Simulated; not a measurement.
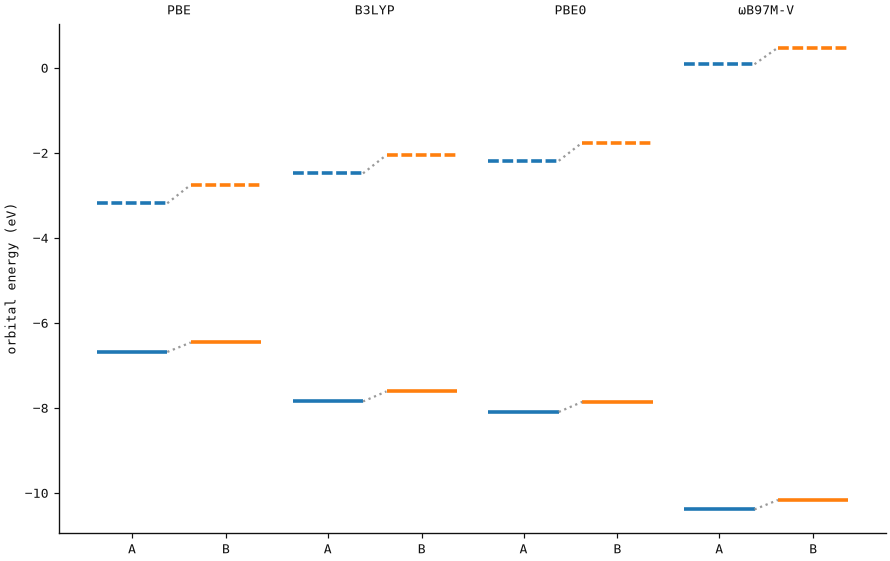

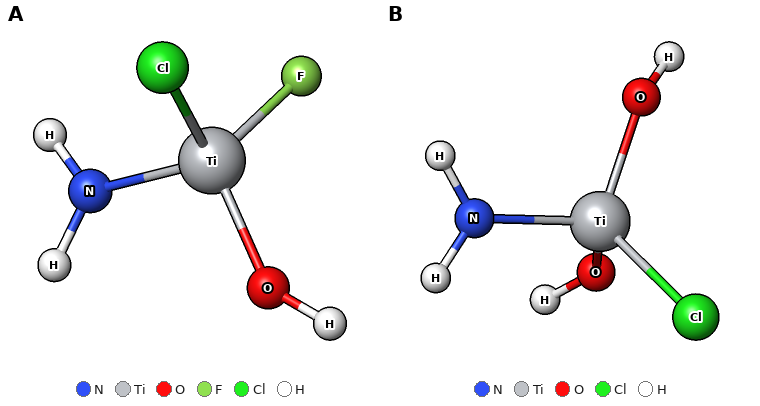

One change: A, TiNH₃OClF (SMILES [NH2][Ti@@]([OH])([F])[Cl]), becomes B, TiNH₄O₂Cl (SMILES [NH2][Ti]([OH])([OH])[Cl]). F on Ti is replaced by OH. HOMO (solid) and LUMO (dashed) computed in def2-TZVPP at PBE0-D4/def2-TZVP geometries, both minima by their frequencies, gas phase. Empty levels above zero depend strongly on the basis.

Q: What does the change do to HOMO and LUMO?

A: PBE: the HOMO rises by 0.22 eV, the LUMO rises by 0.43 eV, and the separation goes from 3.50 to 3.71 eV. B3LYP: the HOMO rises by 0.24 eV, the LUMO rises by 0.43 eV, and the separation goes from 5.37 to 5.56 eV. PBE0: the HOMO rises by 0.24 eV, the LUMO rises by 0.43 eV, and the separation goes from 5.91 to 6.10 eV. ωB97M-V: the HOMO rises by 0.22 eV, the LUMO rises by 0.39 eV, and the separation goes from 10.47 to 10.64 eV.

Q: Do the functionals agree on the effect?

A: They agree on the direction for both levels; the HOMO shift lies between 0.22 and 0.24 eV and the LUMO shift between 0.39 and 0.43 eV, while the separations themselves differ by up to 7.0 eV between functionals.
